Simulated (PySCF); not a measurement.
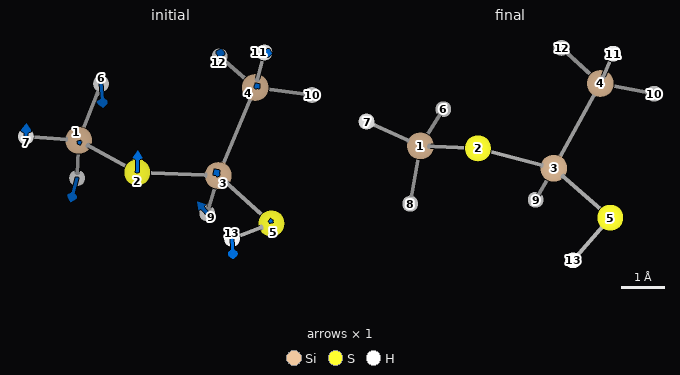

The structure of Si3H8S2 before (left) and after (right) a relaxation, at one scale. The blue arrows give the displacements, at their true length.

The picture is a ball-and-stick view, seen at a tilt.

The start comes from GFN2-xTB. Its atoms were then displaced at random by about 0.01 Å.

All numbers below come from PBE0-D3(BJ)/def2-SVP geometry optimisation, gas phase in PySCF. 

Describe what moved and what it gained.

The largest move after the best rigid fit is that of H6, 0.91 Å. Largest moves by element: H 0.91 Å, S 0.61 Å, Si 0.25 Å. Some distances before and after: Si1–H8 1.432 → 1.493 Å, S5–H13 1.300 → 1.352 Å, Si1–H7 1.447 → 1.490 Å, Si3–Si4 2.299 → 2.338 Å. Bond angles that change, for instance: Si1–S2–Si3 104.7° → 97.3°, S2–Si3–S5 103.5° → 110.1°, S5–Si3–H9 105.8° → 111.6°. Among other motions, groups turn about Si3–S5 by about 45°, S2–Si3 by about 25°. The energy falls by 0.346 eV in 13 geometry steps.

Timing: the PBE0-D3(BJ)/def2-SVP geometry optimisation behind this (13 atoms in its input) took 1.7 min on one thread of Arm Neoverse V2, with a peak memory of 0.56 GiB. The host was shared, so the time is rough.
